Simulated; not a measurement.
# How fast states decay through ScNO4, part 2 of 3

Aim: relax a made-up compound, ScNO4, and see how good a tunnel barrier it would be. It is built by putting N for As, Sc for Al in the AlAsO4 structure of space group I-4, with the volume rescaled by atomic radii. The parent structure comes from the Materials Project.

PBE DFT, plane waves, PAW files (the session's first sound run).

So far. Step 2 (Relaxing the new crystal): The largest force component on a free atom ends at 0.0019 eV/Å.

The structure was built from a prototype and need not be the compound's stable phase.

### Step 3. Band edges

The energy window and the wavevectors of the next steps follow from the band edges, so these are searched first, off the mesh as well.

input.yaml reads:

```yaml
crystal:
  lattice:
    - [-2.4940637108, 2.4940637108, 3.1986794891]
    - [2.4940637108, -2.4940637108, 3.1986794891]
    - [2.4940637108, 2.4940637108, -3.1986794891]
  atoms:
    - { symbol: Sc, position: [0.0, 0.0, 0.0] }
    - { symbol: "N", position: [0.75, 0.25, 0.5] }
    - { symbol: O, position: [0.7942820914, 0.2895898381, 0.824652886] }
    - { symbol: O, position: [0.7104101619, 0.5350630478, 0.5046922532] }
    - { symbol: O, position: [0.4649369522, 0.9696292054, 0.175347114] }
    - { symbol: O, position: [0.0303707946, 0.2057179086, 0.4953077468] }
kpoints:
  mp_grid: { grid: [6, 6, 6] }
  band_path: { path: [VBM, CBM], npoints: 30 }
scf:
  occupations: { method: fixed }
hamiltonian:
  xc: pbe
output:
  eigenvalues: true
  write_potential: true
  write_density: true
  volumetric_format: npy
```

Started as:

```sh
dft run input.yaml --threads 2 --pin off --max-ram 4096MiB --backend cpu --events-out ev --progress --plain --runs-dir out
```

Numbers of over 12 decimals in the logs are rounded to 6 here.

What it wrote:

```text
[...]
Crystal: 6 atoms, lattice volume = 79.588 Å³
Basis set: ecut = 420 eV, 1535 PW (Γ)
Bands: 26, of which v1, the nominal top of the filled ones, is band 20 counted from 1 (19 counted from 0)
Symmetry: 4 space group operations
[...]
k-points: 36 of 216 (time reversal used)
[...]
SCF iter   1: F=—  HF=-4787.021720 eV  |F-HF|=—  |Δ(HF+E_count)|=         —  Δρ=9.15e-3  dr2=7.95e-2  ethr=1.77e-3  ⟨swp⟩=3.1  Hψ=3586  notcnv=0  defer=59
[...]
SCF iter   8: F=-4787.005581 eV  HF=-4787.005581 eV  |F-HF|=9.30e-10  |Δ(HF+E_count)|=   1.39e-8  Δρ=2.79e-6  dr2=4.24e-9  ethr=2.50e-10  ⟨swp⟩=7.8  Hψ=2898  notcnv=0
SCF 1 converged in 8 iterations: F = -4787.005581 eV  dr2 = 4.24e-9
[...]
NSCF: frozen V_eff on 36 k-points
[...]
SCF converged after 8 iterations
Free energy (F): -4787.005581 eV
[...]
Internal energy: -4787.005581 eV  (E = F + TS)
E sigma→0 (E₀):  -4787.005581 eV
Fermi energy:    3.135605 eV
[...]
--- Band table (eV; the first three rows and the last of 36) ---
  k-point 0: bands = [... 16 lower, 2.0058, 2.5090, 2.7758, 2.7758, 7.3654, 7.7720, 8.6157, 8.6157, ... 2 higher]
  k-point 1: bands = [... 16 lower, 1.8870, 2.5446, 2.7874, 2.8385, 7.3882, 7.7199, 8.4858, 8.5702, ... 2 higher]
  k-point 2: bands = [... 16 lower, 1.7167, 2.5734, 2.7816, 2.9250, 7.2987, 7.7328, 8.2625, 8.4543, ... 2 higher]
  k-point 35: bands = [... 16 lower, 1.3246, 2.7249, 2.9909, 2.9909, 6.5932, 7.8106, 8.0495, 8.0495, ... 2 higher]
```

The job ended after 4.3 s (2 threads of AMD EPYC 9R45, shared host; peak memory 0.4 GiB).

In the SCF lines HF is the Harris–Foulkes energy and dr2 the Hartree energy of the density residual, in eV; the loop may stop once dr2 is under the threshold and the program's other checks hold. Hψ counts applications of the Hamiltonian.

This step gave:

* free energy: -4787.0056 eV
* Fermi energy: 3.136 eV
* gap on the k-mesh: 3.458 eV
* gap on path: 3.444 eV, by band count; negative where bands overlap
* direct gap on path: 3.602 eV
* edge places on path: 0, 2.646 1/A along the path

The electronic bands at the labelled points (eV, zero at the Fermi level (highest filled level under fixed occupations); v1 is the highest filled band, c1 the lowest empty one):

```csv
point,v4,v3,v2,v1,c1,c2,c3,c4
VBM,-1.56,-0.52,-0.42,0.01,3.94,4.50,4.89,5.27
CBM,-1.81,-0.41,-0.14,-0.14,3.46,4.67,4.91,4.91
```

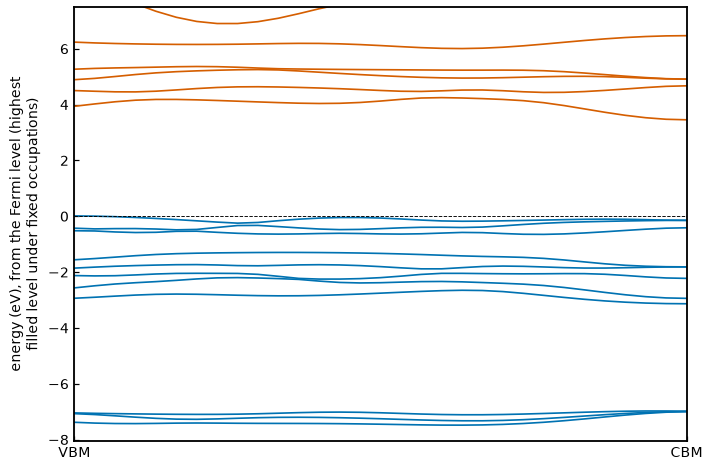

Electronic bands along the path; lines of filled and empty bands in two colours.

The searched edges give 3.44 eV, against 3.46 eV on the mesh.

### Step 4. Complex bands

This step: PBE DFT, plane waves, PAW files; complex bands by layer matching along the plane's normal.

The same crystal is laid in a cell whose first two vectors span the (110) plane (indices of the standard conventional cell, whose axes can be ordered otherwise than in the bulk input). At fixed energy and wavevector in the plane the solver finds all kz, real and complex. A few wavevectors are listed, (0, 0), (-0.5, -0.5) and (0.2708, -0.2812) in units of the plane's reciprocal vectors; the slowest state needn't be among them.

input.yaml reads:

```yaml
crystal:
  lattice:
    - [4.761539463, 0.0, 0.0]
    - [-0.463958585, 4.738881777, 0.0]
    - [2.612749024, -2.369440888, 3.527138725]
  atoms:
    - { symbol: Sc, position: [0.0, 0.0, 0.0] }
    - { symbol: "N", position: [0.25, 0.25, 0.5] }
    - { symbol: O, position: [0.9696292054, 0.2895898382, 0.824652886] }
    - { symbol: O, position: [0.2057179086, 0.5350630478, 0.5046922532] }
    - { symbol: O, position: [0.2895898381, 0.9696292054, 0.175347114] }
    - { symbol: O, position: [0.5350630478, 0.2057179086, 0.4953077468] }
kpoints:
  mp_grid: { grid: [6, 6, 6] }
scf:
  occupations: { method: fixed }
hamiltonian:
  xc: pbe
output:
  eigenvalues: true
  transmission:
    leads: [[0, 0]]
    kpoints: [[0.0, 0.0], [-0.5, -0.5], [0.2708, -0.2812]]
    e_range: [-1.0, 4.44]
    de: 0.14
```

What it wrote:

```text
[...]
Crystal: 6 atoms, lattice volume = 79.588 Å³
Basis set: ecut = 420 eV, 1535 PW (Γ)
Bands: 26, of which v1, the nominal top of the filled ones, is band 20 counted from 1 (19 counted from 0)
Symmetry: 4 space group operations
[...]
k-points: 36 of 216 (time reversal used)
[...]
SCF iter   1: F=—  HF=-4787.021745 eV  |F-HF|=—  |Δ(HF+E_count)|=         —  Δρ=9.15e-3  dr2=7.95e-2  ethr=1.77e-3  ⟨swp⟩=3.0  Hψ=3584  notcnv=0  defer=58
[...]
SCF iter   8: F=-4787.005601 eV  HF=-4787.005601 eV  |F-HF|=1.09e-9  |Δ(HF+E_count)|=   1.51e-8  Δρ=2.83e-6  dr2=4.40e-9  ethr=2.50e-10  ⟨swp⟩=7.8  Hψ=2896  notcnv=0
SCF 1 converged in 8 iterations: F = -4787.005601 eV  dr2 = 4.40e-9
[...]
transmission: 5 of 15 steps passed
transmission: 10 of 15 steps passed
transmission: 15 of 15 steps passed
SCF converged after 8 iterations
Free energy (F): -4787.005601 eV
[...]
Internal energy: -4787.005601 eV  (E = F + TS)
E sigma→0 (E₀):  -4787.005601 eV
Fermi energy:    3.135615 eV
[...]
--- Band table (eV; the first three rows and the last of 36) ---
  k-point 0: bands = [... 16 lower, 2.0058, 2.5090, 2.7758, 2.7758, 7.3654, 7.7720, 8.6157, 8.6157, ... 2 higher]
  k-point 1: bands = [... 16 lower, 1.8871, 2.5446, 2.7874, 2.8386, 7.3882, 7.7199, 8.4858, 8.5702, ... 2 higher]
  k-point 2: bands = [... 16 lower, 1.7167, 2.5734, 2.7816, 2.9250, 7.2987, 7.7329, 8.2625, 8.4543, ... 2 higher]
  k-point 35: bands = [... 16 lower, 1.3247, 2.7249, 2.9909, 2.9909, 6.5932, 7.8106, 8.0495, 8.0495, ... 2 higher]
--- Transmission ---
  basis      : 193 plane waves across, 5 finite elements along
  points     : 3, as listed
  energies   : 39 from -1.000000 to 4.320000 eV about the Fermi level, 0.140000 eV apart; the leads are filled to 1.728809 eV, and channels, transmission and decay are at 1.660000 eV
  crystal 0  : O4Sc1N1, at the sites [0, 0], period 3.5271 Å: whole cells are its period
    offset         : up to 0.0000 Å between an atom of the period and one for which it stands
    channels       : 0.000000e0 a spin
    conductance    : none, the energies end too early or step too widely for 300 K: set another output.transmission.e_range or a lower de, or, where they end at an eighth of basis.ecutwfc, a higher one
    slowest decay  : 0.5417 /Å at (0.0000, 0.0000)
```

It took 13 s on 2 threads; peak memory 0.58 GiB; 18 s of CPU time.

This step gave:

```yaml
level_to_which_the_leads_are_filled: 1.729 eV from the Fermi level
decay_constant_at_the_filling_level_zone_centre: 0.5417 Å⁻¹
decay_constant_at_the_filling_level_slowest_listed_point: 0.5417 Å⁻¹
```

K parallel (0, 0); values up to 1.5 1/Å, a degenerate pair printed once or twice; energies at which all values exceed this have no row. Im kz of the slowest decaying states against energy, zero at the highest filled level on the SCF mesh:

```csv
energy (eV),decay 1 (Å⁻¹),decay 2 (Å⁻¹),decay 3 (Å⁻¹),decay 4 (Å⁻¹)
-1.000,0.286,0.589,0.675,0.712
-0.440,0.306,0.562,0.750,0.766
-0.020,0.399,0.405,0.462,0.802
0.540,0.519,0.559,0.621,0.810
0.960,0.537,0.616,0.686,0.794
1.520,0.543,0.658,0.746,1.00
1.940,0.537,0.674,0.737,1.02
2.500,0.519,0.678,0.710,0.993
3.060,0.487,0.660,0.664,0.957
3.480,0.449,0.600,0.640,0.915
4.040,0.165,0.338,0.577,0.618
```

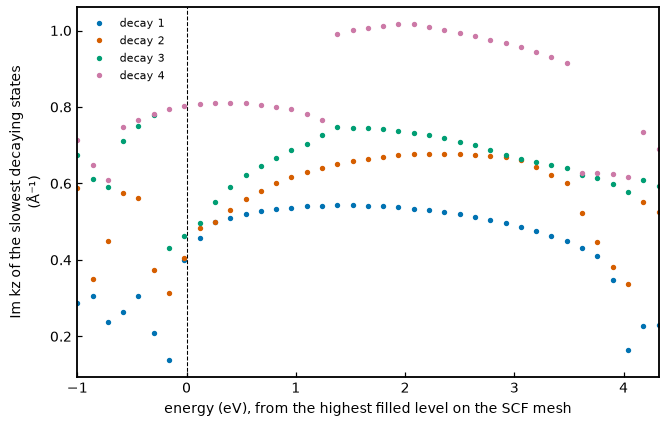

Im kz of the slowest decaying states against energy.

K parallel (-0.5, -0.5); values up to 1.5 1/Å, a degenerate pair printed once or twice; energies at which all values exceed this have no row. Im kz of the slowest decaying states against energy, zero at the highest filled level on the SCF mesh:

```csv
energy (eV),decay 1 (Å⁻¹),decay 2 (Å⁻¹),decay 3 (Å⁻¹),decay 4 (Å⁻¹)
-1.000,0.348,0.547,0.717,0.740
-0.440,0.493,0.671,0.781,0.884
-0.020,0.216,0.509,0.731,0.790
0.540,0.605,0.625,0.745,0.857
0.960,0.668,0.676,0.738,0.879
1.520,0.707,0.709,0.710,0.890
1.940,0.663,0.722,0.723,0.895
2.500,0.550,0.731,0.732,0.802
3.060,0.370,0.722,0.724,0.724
3.480,0.642,0.699,0.704,0.897
4.040,0.258,0.652,0.654,0.779
```

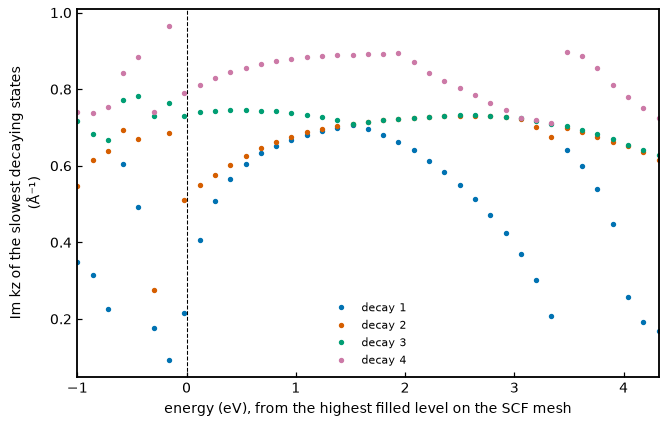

Im kz of the slowest decaying states, plotted against energy.

K parallel (0.2708, -0.2812); values up to 1.5 1/Å, a degenerate pair printed once or twice; energies at which all values exceed this have no row. The Im kz of the slowest decaying states by energy, zero at the highest filled level on the SCF mesh:

```csv
energy (eV),decay 1 (Å⁻¹),decay 2 (Å⁻¹),decay 3 (Å⁻¹),decay 4 (Å⁻¹)
-1.000,0.289,0.336,0.448,0.561
-0.440,0.0269,0.537,0.579,0.766
-0.020,0.381,0.605,0.663,0.799
0.540,0.520,0.538,0.548,0.640
0.960,0.573,0.640,0.652,0.678
1.520,0.609,0.654,0.705,0.727
1.940,0.619,0.647,0.714,0.725
2.500,0.614,0.627,0.684,0.689
3.060,0.565,0.589,0.593,0.643
3.480,0.400,0.552,0.552,0.593
4.040,0.427,0.452,0.462,0.684
```

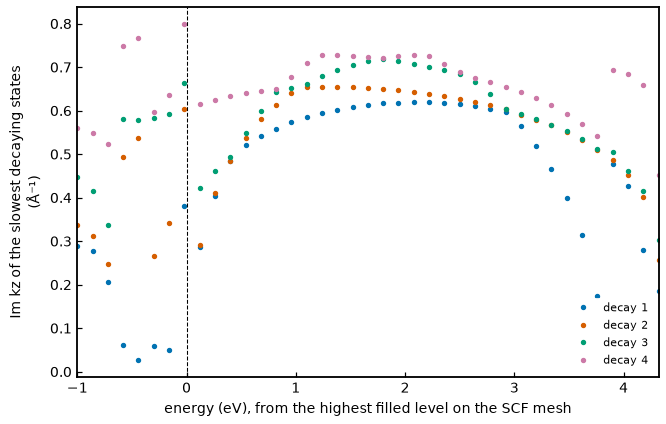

Im kz of the slowest decaying states, plotted against energy.

At the listed wavevectors the last open channel is at -0.02 eV and the next at +3.48 eV on the grid. At +1.66 eV, the grid energy nearest the filling level (the middle of the gap on the SCF mesh), the slowest state at the listed wavevectors decays with κ = 0.542 Å⁻¹, its amplitude falling by e over 1.8 Å. Through 1 nm of this crystal that state's transmission falls by exp(−2 × 0.542 Å⁻¹ × 10 Å) = 2.0e-5.

### Step 5. Decay over the two-dimensional zone

The listed points could miss the slowest state, so one energy near mid-gap is solved on a mesh of 10×10.

Changes to input.yaml since step 4:

```diff
@@ -20,6 +20,2 @@
   eigenvalues: true
-  transmission:
-    leads: [[0, 0]]
-    kpoints: [[0.0, 0.0], [-0.5, -0.5], [0.2708, -0.2812]]
-    e_range: [-1.0, 4.44]
-    de: 0.14
+  transmission: { leads: [[0, 0]], kmesh: [10, 10], e_range: [1.72, 1.73], de: 0.05 }
```

What it wrote:

```text
[...]
Crystal: 6 atoms, lattice volume = 79.588 Å³
Basis set: ecut = 420 eV, 1535 PW (Γ)
Bands: 26, of which v1, the nominal top of the filled ones, is band 20 counted from 1 (19 counted from 0)
Symmetry: 4 space group operations
[...]
k-points: 36 of 216 (time reversal used)
[...]
SCF iter   1: F=—  HF=-4787.021745 eV  |F-HF|=—  |Δ(HF+E_count)|=         —  Δρ=9.15e-3  dr2=7.95e-2  ethr=1.77e-3  ⟨swp⟩=3.0  Hψ=3584  notcnv=0  defer=58
[...]
SCF iter   8: F=-4787.005601 eV  HF=-4787.005601 eV  |F-HF|=1.09e-9  |Δ(HF+E_count)|=   1.51e-8  Δρ=2.83e-6  dr2=4.40e-9  ethr=2.50e-10  ⟨swp⟩=7.8  Hψ=2896  notcnv=0
SCF 1 converged in 8 iterations: F = -4787.005601 eV  dr2 = 4.40e-9
[...]
transmission: 40 of 260 steps passed
transmission: 60 of 260 steps passed
[...]
transmission: 260 of 260 steps passed
SCF converged after 8 iterations
Free energy (F): -4787.005601 eV
[...]
Internal energy: -4787.005601 eV  (E = F + TS)
E sigma→0 (E₀):  -4787.005601 eV
Fermi energy:    3.135615 eV
[...]
--- Band table (eV; the first three rows and the last of 36) ---
  k-point 0: bands = [... 16 lower, 2.0058, 2.5090, 2.7758, 2.7758, 7.3654, 7.7720, 8.6157, 8.6157, ... 2 higher]
  k-point 1: bands = [... 16 lower, 1.8871, 2.5446, 2.7874, 2.8386, 7.3882, 7.7199, 8.4858, 8.5702, ... 2 higher]
  k-point 2: bands = [... 16 lower, 1.7167, 2.5734, 2.7816, 2.9250, 7.2987, 7.7329, 8.2625, 8.4543, ... 2 higher]
  k-point 35: bands = [... 16 lower, 1.3247, 2.7249, 2.9909, 2.9909, 6.5932, 7.8106, 8.0495, 8.0495, ... 2 higher]
--- Transmission ---
  basis      : 193 plane waves across, 5 finite elements along
  points     : 52, standing for a mesh of 10 x 10
  energies   : 1 from 1.720000 to 1.720000 eV about the Fermi level; the leads are filled to 1.728809 eV, and channels, transmission and decay are at 1.720000 eV
  crystal 0  : O4Sc1N1, at the sites [0, 0], period 3.5271 Å: whole cells are its period
[...]
channels       : 0.000000e0 a spin
    conductance    : none, crystal 0 has no channel at the energies, or these end too early or step too widely for 300 K: set another output.transmission.e_range or a lower de, or, where they end at an eighth of basis.ecutwfc, a higher one
    slowest decay  : 0.5411 /Å at (0.0000, 0.0000)
```

Wall time 14 s (2 threads); peak memory 0.65 GiB.

Numbers from this step:

```yaml
least_decay_constant_on_the_mesh: 0.5411 Å⁻¹
```

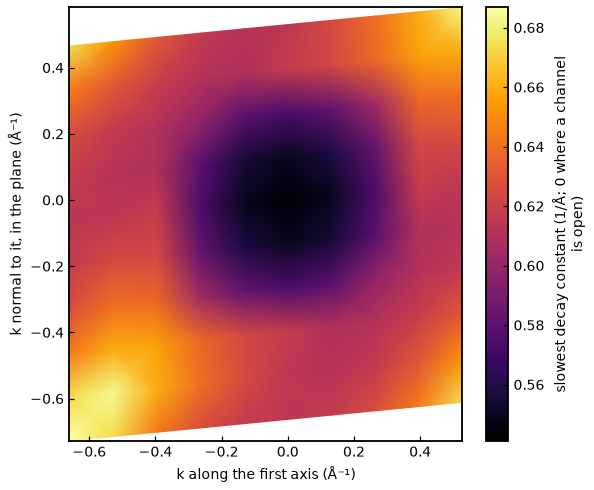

Slowest decay constant (1/Å; 0 where a channel is open) over k1 and k2. At 1.7200 eV from the Fermi level.

The least value on the mesh is 0.541 Å⁻¹ at +1.72 eV. At that energy the listed points give about 0.541 Å⁻¹ by interpolation, so the mesh holds no clearly slower state.

### Step 6. Band edges at another level, cutoff 500 eV

This step: r2SCAN DFT, plane waves, PAW files.

The edges again with r2SCAN, at the same atoms. Against that run the cutoff is 500 eV against 420.

input.yaml reads:

```yaml
crystal:
  lattice:
    - [-2.4940637108, 2.4940637108, 3.1986794891]
    - [2.4940637108, -2.4940637108, 3.1986794891]
    - [2.4940637108, 2.4940637108, -3.1986794891]
  atoms:
    - { symbol: Sc, position: [0.0, 0.0, 0.0] }
    - { symbol: "N", position: [0.75, 0.25, 0.5] }
    - { symbol: O, position: [0.7942820914, 0.2895898381, 0.824652886] }
    - { symbol: O, position: [0.7104101619, 0.5350630478, 0.5046922532] }
    - { symbol: O, position: [0.4649369522, 0.9696292054, 0.175347114] }
    - { symbol: O, position: [0.0303707946, 0.2057179086, 0.4953077468] }
kpoints:
  mp_grid: { grid: [6, 6, 6] }
  band_path: { path: [VBM, CBM], npoints: 30 }
scf:
  occupations: { method: fixed }
hamiltonian:
  xc: r2scan
output:
  eigenvalues: true
```

What it wrote:

```text
[...]
Crystal: 6 atoms, lattice volume = 79.588 Å³
Basis set: ecut = 500 eV, 2035 PW (Γ), exchange–correlation on 144×144×144 points (64 copies of the dense FFT grid, shifted against one another)
Bands: 26, of which v1, the nominal top of the filled ones, is band 20 counted from 1 (19 counted from 0)
Symmetry: 4 space group operations
[...]
k-points: 36 of 216 (time reversal used)
[...]
SCF iter   1: F=—  HF=-4797.217994 eV  |F-HF|=—  |Δ(HF+E_count)|=         —  Δρ=1.89e-2  dr2=3.40e-1  dr2_τ=5.01e-1  ethr=1.77e-3  ⟨swp⟩=3.1  Hψ=3602  notcnv=0  defer=71
[...]
SCF iter   8: F=-4797.238124 eV  HF=-4797.238124 eV  |F-HF|=3.02e-9  |Δ(HF+E_count)|=   4.33e-9  Δρ=3.69e-6  dr2=7.69e-9  dr2_τ=3.92e-10  ethr=2.50e-10  ⟨swp⟩=7.8  Hψ=2854  notcnv=0
SCF 1 converged in 8 iterations: F = -4797.238124 eV  dr2 = 7.69e-9
[...]
SCF converged after 8 iterations
Free energy (F): -4797.238124 eV
[...]
Internal energy: -4797.238124 eV  (E = F + TS)
E sigma→0 (E₀):  -4797.238124 eV
Fermi energy:    2.678519 eV
[...]
--- Band table (eV; the first three rows and the last of 36) ---
  k-point 0: bands = [... 16 lower, 1.5872, 2.0518, 2.3128, 2.3128, 7.4776, 7.8494, 8.7018, 8.7018, ... 2 higher]
  k-point 1: bands = [... 16 lower, 1.4645, 2.0925, 2.3272, 2.3775, 7.4966, 7.7990, 8.5696, 8.6541, ... 2 higher]
  k-point 2: bands = [... 16 lower, 1.2945, 2.1229, 2.3270, 2.4684, 7.3940, 7.8230, 8.3435, 8.5274, ... 2 higher]
  k-point 35: bands = [... 16 lower, 0.9037, 2.2667, 2.5383, 2.5383, 6.6426, 7.8921, 8.1325, 8.1325, ... 2 higher]
```

The job ended after 8.3 s (2 threads; peak memory 0.53 GiB).

This step gave:

- free energy: -4797.2381 eV
- Fermi energy: 2.679 eV
- gap on the k-mesh: 3.964 eV
- gap on path: 3.950 eV, by band count; negative where bands overlap
- direct gap on path: 4.104 eV

The electronic bands at the labelled points (eV, zero at the Fermi level (highest filled level under fixed occupations); v1 is the highest filled band, c1 the lowest empty one):

```csv
point,v4,v3,v2,v1,c1,c2,c3,c4
VBM,-1.53,-0.51,-0.42,0.01,4.47,5.04,5.44,5.80
CBM,-1.77,-0.41,-0.14,-0.14,3.96,5.21,5.45,5.45
```

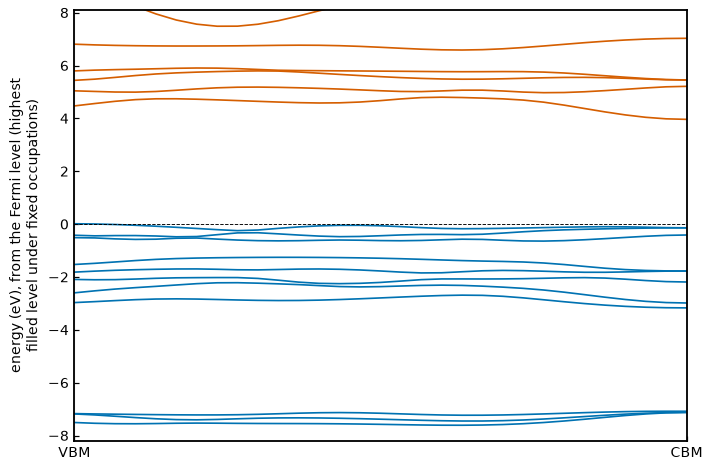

Electronic bands along the path; lines of filled and empty bands in two colours.

The searched edges give 3.95 eV, against 3.96 eV on the mesh.

(Continued in part 3 of 3.)

[Logs are printed without paths, hosts, clocks, repeated set-up lines and the standing remarks that a program may print on its own settings, such as how far it seeks lower states.]

[Hosts, paths, dates, database ids (printed as entryN), source tags and the programs' standing remarks are cut or masked in the printed files.]
